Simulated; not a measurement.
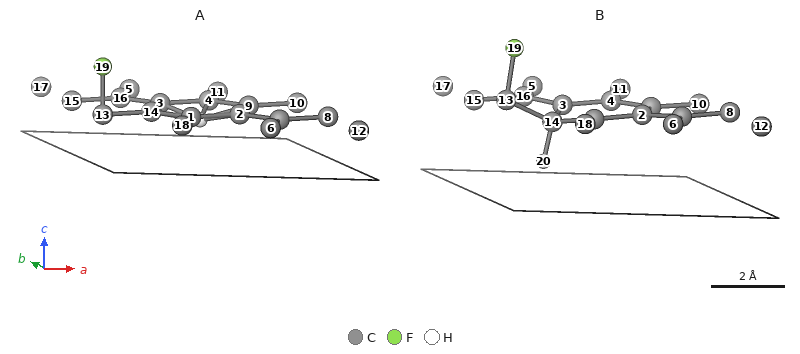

Two geometries of a slab of composition HC18F, drawn at one scale. One is the start of a relaxation, the other its converged end. The picture is a ball-and-stick view of the cell of the calculation, outlined in the plane, without the vacuum (origin shifted), seen slightly off an axis.

All numbers below come from DFT PBE-D3(BJ), scalar-relativistic, plane waves, PAW. Settings: plane-wave cutoff 420 eV; k-point mesh 2 × 2 × 1; occupations gaussian; smearing width 0.02 eV; no spin polarisation; atoms relaxed in a fixed cell; force threshold 0.03 eV/Å; at most 60 steps.

> Which one is relaxed?

Structure B is the relaxed one. It is HF on graphene monolayer, set down by a guess. The run was meant to prepare an end point of a later path (dissociation) calculation, from a guessed geometry; whether the relaxed structure still is that end point isn't judged here. After 15 geometry steps the energy has fallen by 7.354 eV per cell of the calculation. Largest force component: 11 eV/Å at the start, 0.011 eV/Å at the end. The H atom moves most relative to the structure's centre: 1.97 Å at 57° to the normal (−c side). By element the largest moves are H 1.97 Å, F 0.60 Å, C 0.41 Å. The cell doesn't change. Some distances before and after: C–H 1.457 → 3.419 Å, C–H 1.457 → 3.053 Å, C–H 1.457 → 2.092 Å, C–H 1.457 → 1.116 Å. Bond angles that change, for instance: C–C–F 90.0° → 107.6°, C–C–F 90.0° → 105.7°, C–C–C 120.0° → 111.1°.

Limits of the set-up: the periodic images lie only 7.4 Å apart, so the values are limited by the cell's size.

Run time: the PBE-D3(BJ) relaxation behind this (20 atoms in its input) took 2.1 min of wall time on one thread of Arm Neoverse V1, with a peak memory of 0.67 GiB. Launch command: `dft run input.yaml --threads 1 --pin off --max-ram 3072MiB --backend cpu --events-out ev --progress --plain --runs-dir out`. The host was shared with other jobs. The program was a development build.
